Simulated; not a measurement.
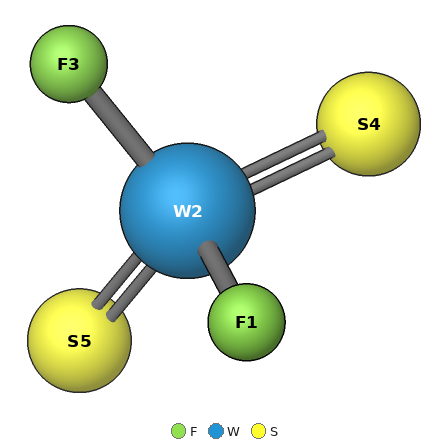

Charge 0, singlet. The computed structure is the end point of a PBE0-D4/def2-TZVP optimisation.

Give the bond lengths.

```tsv
bond	length (Å)
F1–W2	1.842
W2–F3	1.842
W2–S4	2.111
W2–S5	2.111
```

Time and hardware: the PBE0-D4/def2-TZVP relaxation behind this (5 atoms in its input) took 18 s of wall time on 4 threads of Arm Neoverse V1. The host was shared with other jobs. The program was a development build.
